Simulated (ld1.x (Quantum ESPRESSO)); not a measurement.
# A PAW potential for chromium, from input to tests

Task: generate the file, and judge it by its errors in other configurations, its logarithmic derivatives, its ghosts and its cutoff.

The numbers are computed with ld1.x (Quantum ESPRESSO) 7.5 (PBE, scalar-relativistic, spin-unpolarised reference atom).

### Step 1. Settings

The settings as typed:

- element: chromium (Cr, Z = 24)
- type: PAW
- frozen core: [Ne]
- valence charge: 14
- reference configuration: 3s2 3p6 3d5 4s1 4p0
- partial waves: 3s (bound): rcut 1.20, rcutus 1.40 bohr; 4s (bound): rcut 1.20, rcutus 1.40 bohr; 3p (bound): rcut 1.50, rcutus 1.60 bohr; 4p (bound, empty): rcut 1.50, rcutus 1.60 bohr; 3d (bound): rcut 2.00, rcutus 2.25 bohr; 3d channel at 1.4 Ry: rcut 2.00, rcutus 2.25 bohr
- local potential: all-electron potential smoothed inside 1.05 bohr (lloc = -1)
- core correction: a·sin(br)/r model core inside 0.95 bohr
- augmentation charge: GAUSS, radius 1.20 bohr

The nodes and maxima of the atom's own shells, from an earlier all-electron run, set the scale for the radii.

All-electron outer shells of the reference configuration (PBE, scalar-relativistic, ld1.x):

```json
{"shell": "2s", "level (eV)": "-667.15", "outermost node (bohr)": "0.09", "outermost maximum (bohr)": "0.24"}
{"shell": "2p", "level (eV)": "-560.70", "outermost node (bohr)": "–", "outermost maximum (bohr)": "0.20"}
{"shell": "3s", "level (eV)": "-73.99", "outermost node (bohr)": "0.36", "outermost maximum (bohr)": "0.78"}
{"shell": "3p", "level (eV)": "-45.44", "outermost node (bohr)": "0.33", "outermost maximum (bohr)": "0.80"}
{"shell": "4s", "level (eV)": "-4.01", "outermost node (bohr)": "1.12", "outermost maximum (bohr)": "2.74"}
{"shell": "3d", "level (eV)": "-2.91", "outermost node (bohr)": "–", "outermost maximum (bohr)": "0.84"}
{"shell": "4p", "level (eV)": "-0.99", "outermost node (bohr)": "1.25", "outermost maximum (bohr)": "3.94"}
```

### Step 2. The generation run

The input, Cr.in:

```
 &input
   title='Cr', zed=24., rel=1, dft='PBE', iswitch=3,
   config='[Ar] 3d5 4s1 4p0',
   nld=3, rlderiv=2.45, eminld=-7.0, emaxld=5.0, deld=0.02
 /
 &inputp
   pseudotype=3, lpaw=.true., tm=.true., lloc=-1, rcloc=1.05,
   nlcc=.true., rcore=0.95,
   which_augfun='GAUSS', rmatch_augfun=1.20,
   file_pseudopw='Cr.UPF', file_wfcaegen='ae.wfc', file_wfcncgen='nc.wfc', file_beta='beta', file_chi='chi', file_wfcusgen='us.wfc'
 /
6
3S  1  0   2.00   0.00  1.20  1.40  0.0
4S  2  0   1.00   0.00  1.20  1.40  0.0
3P  2  1   6.00   0.00  1.50  1.60  0.0
4P  3  1   0.00   0.00  1.50  1.60  0.0
3D  3  2   5.00   0.00  2.00  2.25  0.0
3D  3  2   0.00   1.40  2.00  2.25  0.0
 &test
   configts(1)='3s2 3p6 3d5 4s1 4p0'
 /
```

The run is started by

```console
$ ld1.x < Cr.in > Cr.out
```

The output, Cr.out (without the banner and most projector matrices):

```text
     Program LD1 v.7.5
     --------------------------- All-electron run ----------------------------

     Cr
     scalar relativistic calculation

     atomic number is 24.00
     dft =PBE   lsd =0 sic =0 latt =0  beta=0.20 tr2=1.0E-14
     Exchange-correlation= PBE
                           (   1   4   3   4   0   0   0)
     mesh =1183 r(mesh) =  99.18097 a.u. xmin = -7.00 dx = 0.01250
     1 Ry =  13.60569312 eV, c = 137.03599908

     n l     nl                  e(Ry)          e(Ha)          e(eV)
     1 0     1S 1( 2.00)      -432.2430      -216.1215     -5880.9659
     2 0     2S 1( 2.00)       -49.0343       -24.5172      -667.1462
     2 1     2P 1( 6.00)       -41.2106       -20.6053      -560.6988
     3 0     3S 1( 2.00)        -5.4382        -2.7191       -73.9910
     3 1     3P 1( 6.00)        -3.3400        -1.6700       -45.4429
     3 2     3D 1( 5.00)        -0.2141        -0.1070        -2.9129
     4 0     4S 1( 1.00)        -0.2945        -0.1473        -4.0069
     4 1     4P 1( 0.00)        -0.0727        -0.0363        -0.9885

     final scf error:  2.9E-15 reached in  30 iterations

     Etot =   -2101.058399 Ry,   -1050.529200 Ha,  -28586.355814 eV

     Ekin =    2122.324354 Ry,    1061.162177 Ha,   28875.693865 eV
     Encl =   -5013.937674 Ry,   -2506.968837 Ha,  -68218.097330 eV
     Eh   =     887.776586 Ry,     443.888293 Ha,   12078.815786 eV
     Exc  =     -97.221665 Ry,     -48.610832 Ha,   -1322.768135 eV

     normalization and overlap integrals

     s(1S/1S) =  1.000000  <r> =   0.0636  <r2> =    0.0054  r(max) =   0.0417
     s(2S/2S) =  1.000000  <r> =   0.2931  <r2> =    0.1015  r(max) =   0.2428
     s(2P/2P) =  1.000000  <r> =   0.2598  <r2> =    0.0831  r(max) =   0.1988
     s(3S/3S) =  1.000000  <r> =   0.9019  <r2> =    0.9400  r(max) =   0.7764
     s(3P/3P) =  1.000000  <r> =   0.9660  <r2> =    1.1034  r(max) =   0.7961
     s(3D/3D) =  1.000000  <r> =   1.5165  <r2> =    3.3298  r(max) =   0.8369
     s(4S/4S) =  1.000000  <r> =   3.4357  <r2> =   13.7956  r(max) =   2.7441
     s(4P/4P) =  1.000000  <r> =   5.2574  <r2> =   33.3166  r(max) =   3.9430

     ------------------------ End of All-electron run ------------------------

     --------------------- Generating PAW atomic setup --------------------

      Generating local potential from pseudized AE potential:
      Matching radius rcloc =   1.0500

      Local pseudo, rcloc= 1.048 Estimated cut-off energy=    22.56 Ry

      Computing core charge for nlcc:

       r > 0.96 : true rho core
       r < 0.96 : rho core = a sin(br)/r    a=   0.10  b=   3.02

      Integrated core pseudo-charge :   0.03
      Wfc-us  3S rcutus= 1.415  Estimated cut-off energy=    26.66 Ry
      Wfc-us  4S rcutus= 1.415  Estimated cut-off energy=    53.55 Ry
      Wfc-us  3P rcutus= 1.603  Estimated cut-off energy=    32.77 Ry
      Wfc-us  4P rcutus= 1.603  Estimated cut-off energy=    61.19 Ry
      Wfc-us  3D rcutus= 2.275  Estimated cut-off energy=    22.43 Ry
      Wfc-us  3D rcutus= 2.275  Estimated cut-off energy=    19.41 Ry

     Required augmentation: GAUSS   radius:    1.200000
     Message from routine us2paw:
     GAUSS augmentation functions are ususally harder than BESSEL; use BESSEL instead unless you have discontinuity in local potential

     Estimated PAW energy = -247.529383 Ryd

     The PAW screened D coefficients
    10.22620     3.86281     0.00000     0.00000     0.00000     0.00000
     3.86281     1.30721     0.00000     0.00000     0.00000     0.00000
     0.00000     0.00000    -0.61082     0.50024     0.00000     0.00000
     0.00000     0.00000     0.50024     0.12400     0.00000     0.00000
     0.00000     0.00000     0.00000     0.00000    -0.47572     0.02686
     0.00000     0.00000     0.00000     0.00000     0.02686     0.30693

     The PAW descreened D coefficients (US)
     5.02085     0.98630     0.00000     0.00000     0.00000     0.00000
     0.98630     0.09758     0.00000     0.00000     0.00000     0.00000
     0.00000     0.00000     6.50522    -0.25371     0.00000     0.00000
     0.00000     0.00000    -0.25371    -0.49259     0.00000     0.00000
     0.00000     0.00000     0.00000     0.00000    12.26014     7.72215
     0.00000     0.00000     0.00000     0.00000     7.72215     4.28180

     ------------------- End of pseudopotential generation -------------------

     [... the all-electron block is printed once more ...]


     Computing logarithmic derivative in   2.43687
     Computing logarithmic derivative in   2.43687
     Computing the partial wave expansion
     R is outside the sphere for l=    0 j= 0.00
     R is outside the sphere for l=    0 j= 0.00
     R is outside the sphere for l=    1 j= 0.00
     R is outside the sphere for l=    1 j= 0.00
     R is outside the sphere for l=    2 j= 0.00
     R is outside the sphere for l=    2 j= 0.00

     ---------------------- Testing the pseudopotential ----------------------

     Cr
     scalar relativistic calculation

     atomic number is 24.00   valence charge is 14.00
     dft = SLA  PW   PBX  PBC   lsd =0 sic =0 latt =0  beta=0.20 tr2=1.0E-14
     mesh =1183 r(mesh) =  99.18097 xmin = -7.00 dx = 0.01250

     n l     nl             e AE (Ry)        e PS (Ry)    De AE-PS (Ry)
     1 0     3S   1( 2.00)       -5.43824       -5.43825        0.00000
     2 1     3P   1( 6.00)       -3.33999       -3.34000        0.00001
     3 2     3D   1( 5.00)       -0.21409       -0.21410        0.00001
     2 0     4S   1( 1.00)       -0.29450       -0.29451        0.00001
     3 1     4P   1( 0.00)       -0.07265       -0.07266        0.00001

     eps = 2.1E-15  iter = 12

     Etot =   -2101.058399 Ry,   -1050.529200 Ha,  -28586.355814 eV
     Etotps =  -247.529370 Ry,    -123.764685 Ha,   -3367.808648 eV

     Ekin =     199.436344 Ry,      99.718172 Ha,    2713.469696 eV
     Encl =    -496.975906 Ry,    -248.487953 Ha,   -6761.701661 eV
     Ehrt =     147.231885 Ry,      73.615942 Ha,    2003.191843 eV
     Ecxc =     -97.221693 Ry,     -48.610847 Ha,   -1322.768526 eV
     (Ecc =      -0.015535 Ry,      -0.007767 Ha,      -0.211360 eV)

     ---------------------- End of pseudopotential test ----------------------
```

It took 1.8 s on 1 thread of Neoverse-V2, shared host. (Generation and the later configuration tests together.)

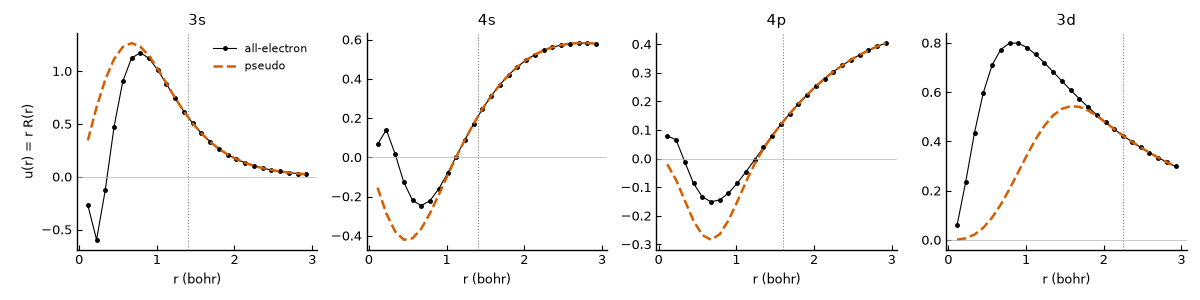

Bound waves of the atom and their pseudo partners (3s, 4s, 4p, 3d), with the matching radii dotted. The curves join 26 sampled radii, too few to resolve the innermost nodes.

### Step 3. Transferability test

The input, Cr.test.in:

```
 &input
   title='Cr', zed=24., rel=1, dft='PBE', iswitch=2,
   config='[Ar] 3d5 4s1 4p0'
 /
 &test
   file_pseudo='Cr.UPF', nconf=8,
   configts(1)='3s2 3p6 3d5 4s1 4p0',
   configts(2)='3s2 3p6 3d5 4s0 4p0',
   configts(3)='3s2 3p6 3d4 4s0 4p0',
   configts(4)='3s2 3p6 3d3 4s0 4p0',
   configts(5)='3s2 3p6 3d5.5 4s0.5 4p0',
   configts(6)='3s2 3p5 3d5 4s1 4p0',
   configts(7)='3s2 3p6 3d6 4s0 4p0',
   configts(8)='3s2 3p6 3d2 4s0 4p0'
 /
```

The run is started by

```console
$ ld1.x < Cr.test.in > Cr.test.out
```

Cr.test.out, the pseudopotential blocks, each with the warnings that came before it:

```text
     ---------------------- Testing the pseudopotential ----------------------

     Cr
     scalar relativistic calculation

     atomic number is 24.00   valence charge is 14.00
     dft =SLA  PW   PBX  PBC   lsd =0 sic =0 latt =0  beta=0.20 tr2=1.0E-14
     mesh =1183 r(mesh) =  99.18097 xmin = -7.00 dx = 0.01250

     n l     nl             e AE (Ry)        e PS (Ry)    De AE-PS (Ry)
     1 0     3S   1( 2.00)       -5.43824       -5.43825        0.00000
     2 1     3P   1( 6.00)       -3.33999       -3.34000        0.00001
     3 2     3D   1( 5.00)       -0.21409       -0.21410        0.00001
     2 0     4S   1( 1.00)       -0.29450       -0.29451        0.00001
     3 1     4P   1( 0.00)       -0.07265       -0.07266        0.00001

     eps = 2.1E-15  iter = 12

     Etot =   -2101.058399 Ry,   -1050.529200 Ha,  -28586.355814 eV
     Etotps =  -247.529370 Ry,    -123.764685 Ha,   -3367.808648 eV

     Ekin =     199.436344 Ry,      99.718172 Ha,    2713.469696 eV
     Encl =    -496.975906 Ry,    -248.487953 Ha,   -6761.701661 eV
     Ehrt =     147.231885 Ry,      73.615942 Ha,    2003.191843 eV
     Ecxc =     -97.221693 Ry,     -48.610847 Ha,   -1322.768526 eV
     (Ecc =      -0.015535 Ry,      -0.007767 Ha,      -0.211360 eV)

     ---------------------- End of pseudopotential test ----------------------

     ---------------------- Testing the pseudopotential ----------------------

     Cr
     [...]
     n l     nl             e AE (Ry)        e PS (Ry)    De AE-PS (Ry)
     1 0     3S   1( 2.00)       -5.95220       -5.95201       -0.00019
     2 1     3P   1( 6.00)       -3.85684       -3.85671       -0.00013
     3 2     3D   1( 5.00)       -0.72577       -0.72555       -0.00022
     2 0     4S   1( 0.00)       -0.73147       -0.73151        0.00005
     3 1     4P   1( 0.00)       -0.44104       -0.44110        0.00006

     eps = 3.4E-15  iter = 15

     Etot =   -2100.551196 Ry,   -1050.275598 Ha,  -28579.454958 eV
     Etotps =  -247.022082 Ry,    -123.511041 Ha,   -3360.906641 eV
     dEtot_ae =       0.507204 Ry
     dEtot_ps =       0.507288 Ry,   Delta E=      -0.000085 Ry

     [...]
     ---------------------- End of pseudopotential test ----------------------

     ---------------------- Testing the pseudopotential ----------------------

     Cr
     [...]
     n l     nl             e AE (Ry)        e PS (Ry)    De AE-PS (Ry)
     1 0     3S   1( 2.00)       -6.99316       -6.99552        0.00235
     2 1     3P   1( 6.00)       -4.88474       -4.88687        0.00213
     3 2     3D   1( 4.00)       -1.67988       -1.68037        0.00049
     2 0     4S   1( 0.00)       -1.37009       -1.37036        0.00027
     3 1     4P   1( 0.00)       -0.98872       -0.98972        0.00099

     eps = 2.9E-15  iter = 15

     Etot =   -2099.371357 Ry,   -1049.685678 Ha,  -28563.402430 eV
     Etotps =  -245.842384 Ry,    -122.921192 Ha,   -3344.856033 eV
     dEtot_ae =       1.687043 Ry
     dEtot_ps =       1.686986 Ry,   Delta E=       0.000057 Ry

     [...]
     ---------------------- End of pseudopotential test ----------------------

     ---------------------- Testing the pseudopotential ----------------------

     Cr
     [...]
     n l     nl             e AE (Ry)        e PS (Ry)    De AE-PS (Ry)
     1 0     3S   1( 2.00)       -8.28423       -8.29334        0.00911  !
     2 1     3P   1( 6.00)       -6.15492       -6.16337        0.00844  !
     3 2     3D   1( 3.00)       -2.87533       -2.87997        0.00464
     2 0     4S   1( 0.00)       -2.13084       -2.13427        0.00343
     3 1     4P   1( 0.00)       -1.66504       -1.67437        0.00933  !

     eps = 1.3E-15  iter = 24

     Etot =   -2097.111372 Ry,   -1048.555686 Ha,  -28532.653769 eV
     Etotps =  -243.580049 Ry,    -121.790024 Ha,   -3314.075394 eV
     dEtot_ae =       3.947027 Ry
     dEtot_ps =       3.949321 Ry,   Delta E=      -0.002294 Ry

     [...]
     ---------------------- End of pseudopotential test ----------------------

     ---------------------- Testing the pseudopotential ----------------------

     Cr
     [...]
     n l     nl             e AE (Ry)        e PS (Ry)    De AE-PS (Ry)
     1 0     3S   1( 2.00)       -5.34104       -5.34067       -0.00037
     2 1     3P   1( 6.00)       -3.24635       -3.24607       -0.00029
     3 2     3D   1( 5.50)       -0.14274       -0.14290        0.00016
     2 0     4S   1( 0.50)       -0.27284       -0.27298        0.00014
     3 1     4P   1( 0.00)       -0.06427       -0.06438        0.00011

     eps = 7.0E-15  iter = 15

     Etot =   -2101.005039 Ry,   -1050.502520 Ha,  -28585.629816 eV
     Etotps =  -247.475980 Ry,    -123.737990 Ha,   -3367.082235 eV
     dEtot_ae =       0.053360 Ry
     dEtot_ps =       0.053390 Ry,   Delta E=      -0.000031 Ry

     [...]
     ---------------------- End of pseudopotential test ----------------------

     ---------------------- Testing the pseudopotential ----------------------

     Cr
     [...]
     n l     nl             e AE (Ry)        e PS (Ry)    De AE-PS (Ry)
     1 0     3S   1( 2.00)       -6.40541       -6.39516       -0.01025  !
     2 1     3P   1( 5.00)       -4.29397       -4.28523       -0.00874  !
     3 2     3D   1( 5.00)       -1.08328       -1.08478        0.00150
     2 0     4S   1( 1.00)       -0.84954       -0.84951       -0.00003
     3 1     4P   1( 0.00)       -0.52202       -0.52136       -0.00066

     eps = 8.6E-15  iter = 16

     Etot =   -2097.272263 Ry,   -1048.636131 Ha,  -28534.842803 eV
     Etotps =  -243.746910 Ry,    -121.873455 Ha,   -3316.345661 eV
     dEtot_ae =       3.786136 Ry
     dEtot_ps =       3.782460 Ry,   Delta E=       0.003677 Ry

     [...]
     ---------------------- End of pseudopotential test ----------------------

     ---------------------- Testing the pseudopotential ----------------------

     Cr
     [...]
     n l     nl             e AE (Ry)        e PS (Ry)    De AE-PS (Ry)
     1 0     3S   1( 2.00)       -5.27528       -5.27486       -0.00042
     2 1     3P   1( 6.00)       -3.18328       -3.18302       -0.00026
     3 2     3D   1( 6.00)       -0.09794       -0.09848        0.00054
     2 0     4S   1( 0.00)       -0.26129       -0.26170        0.00041
     3 1     4P   1( 0.00)       -0.06238       -0.06277        0.00038

     eps = 9.5E-15  iter = 28

     Etot =   -2100.931120 Ry,   -1050.465560 Ha,  -28584.624093 eV
     Etotps =  -247.402057 Ry,    -123.701029 Ha,   -3366.076466 eV
     dEtot_ae =       0.127279 Ry
     dEtot_ps =       0.127313 Ry,   Delta E=      -0.000034 Ry

     [...]
     ---------------------- End of pseudopotential test ----------------------

     Warning: n=3, l=2 expected 0 nodes, found 1
     ---------------------- Testing the pseudopotential ----------------------

     Cr
     [...]
     n l     nl             e AE (Ry)        e PS (Ry)    De AE-PS (Ry)
     1 0     3S   1( 2.00)       -9.75943       -9.77691        0.01749  !
     2 1     3P   1( 6.00)       -7.60492       -7.62110        0.01618  !
     3 2     3D   1( 2.00)       -4.26285       -4.27122        0.00837  !
     2 0     4S   1( 0.00)       -2.99021       -2.99715        0.00693  !
     3 1     4P   1( 0.00)       -2.44832       -2.48409        0.03576  !

     eps = 2.8E-15  iter = 14

     Etot =   -2093.556959 Ry,   -1046.778479 Ha,  -28484.293517 eV
     Etotps =  -240.018761 Ry,    -120.009381 Ha,   -3265.621611 eV
     dEtot_ae =       7.501440 Ry
     dEtot_ps =       7.510609 Ry,   Delta E=      -0.009168 Ry

     [...]
     ---------------------- End of pseudopotential test ----------------------
```

The tests as a table, with energies relative to 3s2 3p6 3d5 4s1 4p0. A star marks tests that logged a warning.

```tsv
valence configuration	charge	ΔE all-electron (eV)	error AE − PS (meV)
3s2 3p6 3d5 4s0 4p0	+1	6.901	-1.2
3s2 3p6 3d4 4s0 4p0	+2	22.953	+0.8
3s2 3p6 3d3 4s0 4p0	+3	53.702	-31
3s2 3p6 3d5.5 4s0.5 4p0	0	0.726	-0.4
3s2 3p5 3d5 4s1 4p0	+1	51.513	+50
3s2 3p6 3d6 4s0 4p0	0	1.732	-0.5
3s2 3p6 3d2 4s0 4p0 *	+4	102.062	-125
```

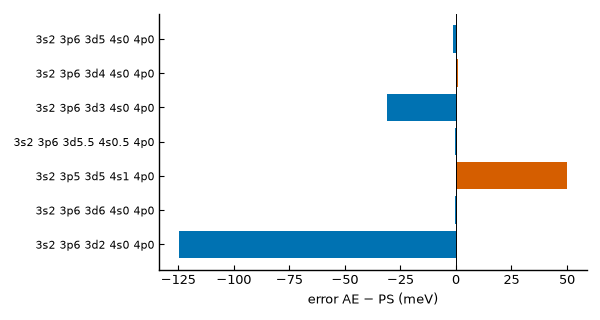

Error of the potential in each test configuration.

### Step 4. Logarithmic derivatives

Taken from the files of the generation run. The phase is arctan(r·u′/u) with u = r·R, unwrapped, with energies in Ry. A pole is an energy at which the radial function vanishes at the test radius. The pseudo phase is shifted by a multiple of π to meet the all-electron one at the reference energy. Levels narrower than the energy grid can be missing from the poles. Left out: p, where the overlap operator is not positive , so their phases aren't trusted. The last column is the largest difference on the grid between −1 and +1 Ry.

```tsv
channel	radius (bohr)	reference (Ry)	poles AE	poles PS	window around the reference with phases within 0.05 rad (Ry)	largest difference near zero (rad)
s	2.44	-0.29	-5.42, 2.75	-5.42, 2.75	the whole range	0.000
d	2.44	-0.21	0.09	0.09	the whole range	0.002
```

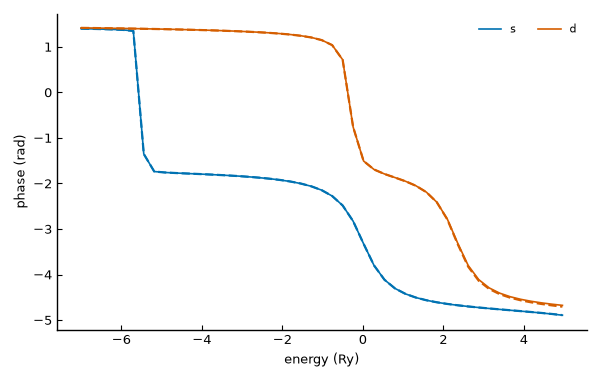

Phases by channel: all-electron solid, pseudo dashed.

### Step 5. Cutoff and ghost test in a Bessel basis

A separate test, outside the generator: the pseudo-atom's Hamiltonian at the reference potential is diagonalised in spherical Bessel functions j_l(qr) that vanish at 20 bohr, with q² up to the cutoff.

No cutoffs are read. The overlap operator is not positive in p (lowest eigenvalue -0.721), so the test is not defined there. The ghost test is not conclusive.

### Step 6. Outcome

```
                                                quantity                                                           value
                                                 cutoffs                                                  not determined
                                            bound ghosts                                                  not determined
                            largest test error (AE − PS)  -125 meV, for 3s2 3p6 3d2 4s0 4p0 (this test logged a warning)
largest phase difference near zero energy, channels read                                                       0.002 rad
         lowest eigenvalue of the overlap (Bessel basis)                                                      -0.721 (p)
```

In words: The overlap operator is not positive definite in p, so a plane-wave run would break down once the basis is large enough. The worst unpolarised test, 3s2 3p6 3d2 4s0 4p0, is off by 125 meV on 102.1 eV; by total energies transferability rates as fair for so large an energy. That test lies far up in energy; among those under 40 eV, nearer to bonding, the largest error is 1.2 meV. No cutoffs are read. Ghosts could not be judged. Near zero energy the phases of the channels with partial waves that could be evaluated agree within 0.002 rad. These are tests on the free atom; a crystal test is still owed.
